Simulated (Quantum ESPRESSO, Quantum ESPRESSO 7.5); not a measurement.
**CdS, zinc blende or diamond type, strained in the (001) plane, stepped through biaxial strain in the plane**

Aim: how the results for CdS, zinc blende or diamond type, strained in the (001) plane change with biaxial strain in the plane.

Calculated with Quantum ESPRESSO 7.5; plane-wave DFT, PBE, GBRV ultrasoft pseudopotentials.

**1. Set-up**

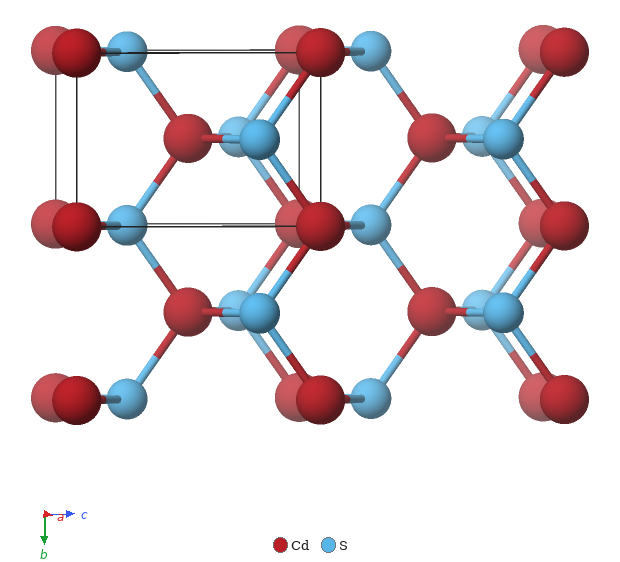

The starting structure, seen from the side, with the c axis across the page (cadmium red, sulfur blue). 1×2×2 cells are drawn. Some periodic images of atoms are drawn too.

Set-up: The cubic cell is relaxed first; each member is held at its strain in the plane while the axis along [001] relaxes. pwcond (ikind = 0) gives the complex bands along [001] at three points across. Fixed occupations.

Members -2, -1, 0, 1 and 2 took the same steps and show in the table alone.

**2. Variable-cell relaxation of the reference**

The bulk crystal is relaxed in cell and atoms; the members are built on its lattice constants.

The input, ref.vc.in:

```
&control
  prefix = 'ref.vc'
  outdir = './out'
  pseudo_dir = './pseudo'
  nstep = 40
  forc_conv_thr = 0.001
  calculation = 'vc-relax'
/
&system
  ibrav = 0
  nat = 4
  ntyp = 2
  ecutwfc = 50
  ecutrho = 250
  occupations = 'fixed'
/
&electrons
  conv_thr = 1e-10
  mixing_beta = 0.6
  electron_maxstep = 120
/
&ions
/
&cell
  press_conv_thr = 0.2
/
ATOMIC_SPECIES
  Cd  112.4140  cd_pbe_v1.uspp.F.UPF
  S   32.0600  s_pbe_v1.4.uspp.F.UPF
CELL_PARAMETERS angstrom
  4.20021428024809 0.00000000000000 0.00000000000000
  0.00000000000000 4.20021428024809 0.00000000000000
  0.00000000000000 0.00000000000000 5.94000000000000
ATOMIC_POSITIONS crystal
  Cd  0.000000000000 0.000000000000 0.000000000000
  S   0.500000000000 0.000000000000 0.250000000000
  Cd  0.500000000000 0.500000000000 0.500000000000
  S   0.000000000000 0.500000000000 0.750000000000
K_POINTS automatic
  6 6 6 0 0 0
```

Launch:

```
OMP_NUM_THREADS=1 mpirun -n 4 pw.x -nk 4 -in ref.vc.in > ref.vc.out
```

What it wrote:

```text
Program PWSCF v.7.5 starts
[citation notice left out]

     Parallel version (MPI & OpenMP), running on       4 processor cores
     Number of MPI processes:                 4
     Threads/MPI process:                     1

     MPI processes distributed on     1 nodes
[...]
Current dimensions of program PWSCF are:
     Max number of different atomic species (ntypx) = 10
     Max number of k-points (npk) =  40000
     Max angular momentum in pseudopotentials (lmaxx) =  4
     Found identity + ( -0.5000 -0.5000 -0.5000) symmetry
     This is a supercell, fractional translations are disabled
     Message from routine setup:
     using ibrav=0 with symmetry is DISCOURAGED, use correct ibrav instead

     K-points division:     npool     =       4
     Subspace diagonalization in iterative solution of the eigenvalue problem:
     a serial algorithm will be used

     G-vector sticks info
     --------------------
     sticks:   dense  smooth     PW     G-vecs:    dense   smooth      PW
     Sum        1245     997    293                47117    33807    5495

     Using Slab Decomposition

     bravais-lattice index     =            0
     lattice parameter (alat)  =       7.9373  a.u.
     unit-cell volume          =     707.1734 (a.u.)^3
     number of atoms/cell      =            4
     number of atomic types    =            2
     number of electrons       =        36.00
     number of Kohn-Sham states=           18
     kinetic-energy cutoff     =      50.0000  Ry
     charge density cutoff     =     250.0000  Ry
     scf convergence threshold =      1.0E-10
     mixing beta               =       0.6000
     number of iterations used =            8  plain     mixing
     energy convergence thresh.=      1.0E-04
     force convergence thresh. =      1.0E-03
     press convergence thresh. =      2.0E-01
     Exchange-correlation=  SLA  PW   PBX  PBC
                           (   1   4   3   4   0   0   0)
     nstep                     =           40

     celldm(1)=   7.937255  celldm(2)=   0.000000  celldm(3)=   0.000000
     celldm(4)=   0.000000  celldm(5)=   0.000000  celldm(6)=   0.000000

     crystal axes: (cart. coord. in units of alat)
               a(1) = (   1.000000   0.000000   0.000000 )
               a(2) = (   0.000000   1.000000   0.000000 )
               a(3) = (   0.000000   0.000000   1.414214 )

     reciprocal axes: (cart. coord. in units 2 pi/alat)
               b(1) = (  1.000000  0.000000  0.000000 )
               b(2) = (  0.000000  1.000000  0.000000 )
               b(3) = (  0.000000  0.000000  0.707107 )

     PseudoPot. # 1 for Cd read from file:
     ./pseudo/cd_pbe_v1.uspp.F.UPF
     Pseudo is Ultrasoft + core correction, Zval = 12.0
     Generated by new atomic code, or converted to UPF format
     Using radial grid of  889 points,  6 beta functions with:
                l(1) =   0
                l(2) =   0
                l(3) =   1
                l(4) =   1
                l(5) =   2
                l(6) =   2
     Q(r) pseudized with  6 coefficients,  rinner =    1.000   1.000   1.000
                                                       1.000   1.000

     PseudoPot. # 2 for S  read from file:
     ./pseudo/s_pbe_v1.4.uspp.F.UPF
     Pseudo is Ultrasoft + core correction, Zval =  6.0
     Generated by new atomic code, or converted to UPF format
     Using radial grid of  907 points,  6 beta functions with:
                l(1) =   0
                l(2) =   0
                l(3) =   1
                l(4) =   1
                l(5) =   2
                l(6) =   2
     Q(r) pseudized with  8 coefficients,  rinner =    1.300   1.300   1.300
                                                       1.300   1.300

     atomic species   valence    mass     pseudopotential
     Cd               12.00   112.41400     Cd( 1.00)
     S                 6.00    32.06000     S ( 1.00)

      8 Sym. Ops. (no inversion) found

   Cartesian axes

     site n.     atom                  positions (alat units)
         1        Cd     tau(   1) = (   0.0000000   0.0000000   0.0000000  )
         2        S      tau(   2) = (   0.5000000   0.0000000   0.3535534  )
         3        Cd     tau(   3) = (   0.5000000   0.5000000   0.7071068  )
         4        S      tau(   4) = (   0.0000000   0.5000000   1.0606602  )

     number of k points=    40
                       cart. coord. in units 2pi/alat
        k(    1) = (   0.0000000   0.0000000   0.0000000), wk =   0.0092593
        k(    2) = (   0.0000000   0.0000000   0.1178511), wk =   0.0185185
        k(    3) = (   0.0000000   0.0000000   0.2357023), wk =   0.0185185
        k(    4) = (   0.0000000   0.0000000  -0.3535534), wk =   0.0092593
        k(    5) = (   0.0000000   0.1666667   0.0000000), wk =   0.0370370
        k(    6) = (   0.0000000   0.1666667   0.1178511), wk =   0.0740741
        k(    7) = (   0.0000000   0.1666667   0.2357023), wk =   0.0740741
        k(    8) = (   0.0000000   0.1666667  -0.3535534), wk =   0.0370370
        k(    9) = (   0.0000000   0.3333333   0.0000000), wk =   0.0370370
        k(   10) = (   0.0000000   0.3333333   0.1178511), wk =   0.0740741
[...]
k(   40) = (  -0.5000000  -0.5000000  -0.3535534), wk =   0.0092593

     Dense  grid:    47117 G-vectors     FFT dimensions: (  40,  40,  60)

     Smooth grid:    33807 G-vectors     FFT dimensions: (  36,  36,  54)

     Estimated max dynamical RAM per process >      86.39 MB

     Estimated total dynamical RAM >     311.04 MB

     Check: negative core charge=   -0.000001

     Initial potential from superposition of free atoms

     starting charge      34.9998, renormalised to      36.0000

     negative rho (up, down):  4.016E-02 0.000E+00
     Starting wfcs are   26 randomized atomic wfcs

     total cpu time spent up to now is        3.6 secs

     per-process dynamical memory:    70.6 Mb

     Self-consistent Calculation

     iteration #  1     ecut=    50.00 Ry     beta= 0.60
     Davidson diagonalization with overlap
     ethr =  1.00E-02,  avg # of iterations =  1.1

     Threshold (ethr) on eigenvalues was too large:
     Diagonalizing with lowered threshold

     Davidson diagonalization with overlap
     ethr =  5.98E-04,  avg # of iterations =  2.0

     negative rho (up, down):  3.905E-02 0.000E+00

     total cpu time spent up to now is        7.3 secs

     total energy              =    -277.74579709 Ry
     estimated scf accuracy    <       0.22471645 Ry

     iteration #  2     ecut=    50.00 Ry     beta= 0.60
[...]
negative rho (up, down):  3.996E-02 0.000E+00

[...]
NEW-OLD atomic charge density approx. for the potential
     New effective cutoffs (rho, wfc):  250.70   50.17

     Check: negative core charge=   -0.000001

     negative rho (up, down):  4.096E-02 0.000E+00

     total cpu time spent up to now is       69.8 secs

     per-process dynamical memory:   100.6 Mb

     Self-consistent Calculation

     iteration #  1     ecut=    50.00 Ry     beta= 0.60
     Davidson diagonalization with overlap
     ethr =  1.00E-06,  avg # of iterations =  2.0

     Threshold (ethr) on eigenvalues was too large:
     Diagonalizing with lowered threshold

     Davidson diagonalization with overlap
     ethr =  1.11E-09,  avg # of iterations =  5.8

     negative rho (up, down):  4.096E-02 0.000E+00

     total cpu time spent up to now is       74.8 secs

     total energy              =    -277.83516772 Ry
     estimated scf accuracy    <       0.00000059 Ry

[...]
iteration #  8     ecut=    50.00 Ry     beta= 0.60
[...]
negative rho (up, down):  4.097E-02 0.000E+00

[...]
End of self-consistent calculation

[...]
highest occupied level (ev):     5.0202

!    total energy              =    -277.83516784 Ry
     estimated scf accuracy    <          2.2E-13 Ry

     The total energy is the sum of the following terms:
     one-electron contribution =     -81.04260345 Ry
     hartree contribution      =      66.82546872 Ry
     xc contribution           =     -95.67740852 Ry
     ewald contribution        =    -167.94062459 Ry

     convergence has been achieved in   8 iterations

     negative rho (up, down):  4.097E-02 0.000E+00

     Forces acting on atoms (cartesian axes, Ry/au):

     atom    1 type  1   force =     0.00000000    0.00000000    0.00000000
     atom    2 type  2   force =     0.00000000    0.00000000    0.00000001
     atom    3 type  1   force =     0.00000000    0.00000000    0.00000000
     atom    4 type  2   force =     0.00000000    0.00000000   -0.00000001

     Total force =     0.000000     Total SCF correction =     0.000000

     Computing stress (Cartesian axis) and pressure

     negative rho (up, down):  4.097E-02 0.000E+00
          total   stress  (Ry/bohr**3)                   (kbar)     P=       -1.64
  -0.00001082  -0.00000000   0.00000000           -1.59       -0.00        0.00
  -0.00000000  -0.00001082   0.00000000           -0.00       -1.59        0.00
   0.00000000   0.00000000  -0.00001172            0.00        0.00       -1.72

     Energy error            =      4.1E-05 Ry
     Gradient error          =      1.2E-08 Ry/Bohr
     Cell gradient error     =      1.7E+00 kbar

     number of scf cycles    =   3
     number of bfgs steps    =   2

     enthalpy           old  =    -277.8351263577 Ry
     enthalpy           new  =    -277.8351678445 Ry

     CASE: enthalpy          _new < enthalpy          _old

     new trust radius        =       0.0059577119 bohr
     new conv_thr            =            1.0E-12 Ry

     new unit-cell volume =    700.83203 a.u.^3 (   103.85259 Ang^3 )
     density =      4.62010 g/cm^3

CELL_PARAMETERS (angstrom)
   4.187813814  -0.000000000   0.000000000
  -0.000000000   4.187813814   0.000000000
   0.000000000   0.000000000   5.921648320

ATOMIC_POSITIONS (crystal)
Cd               0.0000000000        0.0000000000        0.0000000000
S                0.5000000000        0.0000000000        0.2499999966
Cd               0.5000000000        0.5000000000        0.5000000000
S               -0.0000000000        0.5000000000        0.7500000034

[...]
NEW-OLD atomic charge density approx. for the potential
     New effective cutoffs (rho, wfc):  251.26   50.28

     Check: negative core charge=   -0.000001

     negative rho (up, down):  4.109E-02 0.000E+00

     total cpu time spent up to now is       93.4 secs

     per-process dynamical memory:   100.6 Mb

[...]
!    total energy              =    -277.83518033 Ry
[...]
Total force =     0.000000     Total SCF correction =     0.000000
[...]
Self-consistent Calculation

     iteration #  1     ecut=    50.00 Ry     beta= 0.60
     Davidson diagonalization with overlap
     ethr =  1.00E-06,  avg # of iterations = 11.8

     negative rho (up, down):  3.948E-02 0.000E+00

     total cpu time spent up to now is      123.5 secs

     total energy              =    -277.74287600 Ry
     estimated scf accuracy    <       0.23217793 Ry

[...]
iteration # 17     ecut=    50.00 Ry     beta= 0.60
[...]
negative rho (up, down):  4.110E-02 0.000E+00

[...]
End of self-consistent calculation

          k = 0.0000 0.0000 0.0000 (  4185 PWs)   bands (ev):

    -7.0644  -6.5524  -2.5027  -2.5027  -2.5027  -2.3043  -2.1950  -2.1950
    -2.0807  -2.0807  -2.0048  -1.6797   1.2860   3.3127   3.3127   5.0595
     5.0595   5.0596

          k = 0.0000 0.0000 0.1182 (  4181 PWs)   bands (ev):

    -7.0298  -6.5858  -2.4849  -2.4849  -2.4840  -2.2980  -2.2191  -2.2191
    -2.0874  -2.0756  -2.0098  -1.7794   1.5088   3.4148   3.4148   4.4694
     4.9185   4.9185

          k = 0.0000 0.0000 0.2364 (  4157 PWs)   bands (ev):

    -6.9351  -6.6780  -2.4346  -2.4346  -2.4248  -2.2917  -2.2818  -2.2818
    -2.1016  -2.0618  -2.0237  -1.9739   2.0687   3.6186   3.7004   3.7004
     4.5588   4.5588

          k = 0.0000 0.0000-0.3546 (  4170 PWs)   bands (ev):

    -6.8059  -6.8059  -2.3613  -2.3613  -2.3613  -2.3613  -2.3363  -2.3363
    -2.0921  -2.0921  -2.0428  -2.0428   2.8019   2.8019   4.1120   4.1120
     4.1120   4.1120

          k = 0.0000 0.1672 0.0000 (  4176 PWs)   bands (ev):

    -6.9973  -6.5551  -2.4830  -2.4707  -2.4461  -2.3085  -2.2175  -2.1865
    -2.0876  -2.0757  -2.0230  -1.6058   1.3078   2.9217   3.4641   3.9963
     4.7709   4.9876

          k = 0.0000 0.1672 0.1182 (  4180 PWs)   bands (ev):

    -6.9671  -6.5837  -2.4693  -2.4692  -2.4080  -2.3138  -2.2419  -2.1953
    -2.0813  -2.0813  -2.0230  -1.6927   1.4403   3.0922   3.5548   3.5923
     4.8691   4.8692

[...]
highest occupied level (ev):     5.0596

!    total energy              =    -277.83501949 Ry
     estimated scf accuracy    <          4.8E-14 Ry

     The total energy is the sum of the following terms:
     one-electron contribution =     -80.75740247 Ry
     hartree contribution      =      66.72719463 Ry
     xc contribution           =     -95.68273888 Ry
     ewald contribution        =    -168.12207277 Ry

     convergence has been achieved in  17 iterations

     negative rho (up, down):  4.110E-02 0.000E+00

     Forces acting on atoms (cartesian axes, Ry/au):

     atom    1 type  1   force =     0.00000000    0.00000000    0.00000000
     atom    2 type  2   force =     0.00000000    0.00000000    0.00000001
     atom    3 type  1   force =     0.00000000    0.00000000    0.00000000
     atom    4 type  2   force =     0.00000000    0.00000000   -0.00000001

     Total force =     0.000000     Total SCF correction =     0.000000
     SCF correction compared to forces is large: reduce conv_thr to get better values

     Computing stress (Cartesian axis) and pressure

     negative rho (up, down):  4.110E-02 0.000E+00
          total   stress  (Ry/bohr**3)                   (kbar)     P=        0.29
   0.00000226   0.00000000   0.00000000            0.33        0.00        0.00
   0.00000000   0.00000226   0.00000000            0.00        0.33        0.00
   0.00000000   0.00000000   0.00000142            0.00        0.00        0.21

[...]
=------------------------------------------------------------------------------=
   JOB DONE.
=------------------------------------------------------------------------------=
```

It took 2.8 min on 4 MPI ranks of Intel Xeon Platinum 8259CL at 2.50GHz (Skylake/Cascade Lake), shared host; peak memory 0.51 GiB.

Relaxation path:

| step | energy less that of the first step (eV) | largest force (eV/Å) | volume (Å³) |
| --- | --- | --- | --- |
| 1 | 0.0000 | 0.0000 | 104.79 |
| 2 | -0.0006 | 0.0000 | 104.55 |
| 3 | -0.0012 | 0.0000 | 104.19 |
| 4 | -0.0013 | 0.0000 | 103.85 |
| 5 | 0.0009 | 0.0000 | 103.85 |

| cell as run | before | after | change |
| --- | --- | --- | --- |
| a (Å) | 4.200 | 4.188 | -0.3 % |
| b (Å) | 4.200 | 4.188 | -0.3 % |
| c (Å) | 5.940 | 5.922 | -0.3 % |
| volume (Å³/atom) | 26.20 | 25.96 | -0.9 % |

The relaxed structure:

```cif
data_structure
_symmetry_space_group_name_H-M 'P 1'
_symmetry_Int_Tables_number 1
_cell_length_a 4.1878
_cell_length_b 4.1878
_cell_length_c 5.9216
_cell_angle_alpha 90.000
_cell_angle_beta 90.000
_cell_angle_gamma 90.000
_cell_volume 103.85
loop_
_atom_site_label
_atom_site_type_symbol
_atom_site_fract_x
_atom_site_fract_y
_atom_site_fract_z
_atom_site_occupancy
Cd1 Cd 0.00000 0.00000 0.00000 1
S2 S 0.50000 0.00000 0.25000 1
Cd3 Cd 0.50000 0.50000 0.50000 1
S4 S 0.00000 0.50000 0.75000 1
```

 The last row is no step: it is a fresh SCF in the final cell with a new plane-wave basis, +2 meV from the row before.

Read from the output:

| Quantity | Value |
| --- | --- |
| free energy | -3780.1380 eV |
| valence top, on the run's zero | 5.060 eV |

[end of part 1 of 6]

[Logs are printed without paths, hosts, clocks, repeated set-up lines and the standing remarks that a program may print on its own settings, such as how far it seeks lower states.]

[Hosts, paths, dates, database ids (printed as entryN), source tags and the programs' standing remarks are cut or masked in the printed files.]

[Maps of the electrostatic potential energy from the unnamed code leave out the sawtooth potential of an applied field or a dipole correction, so their vacuum need not be flat; planar profiles and work functions include it.]
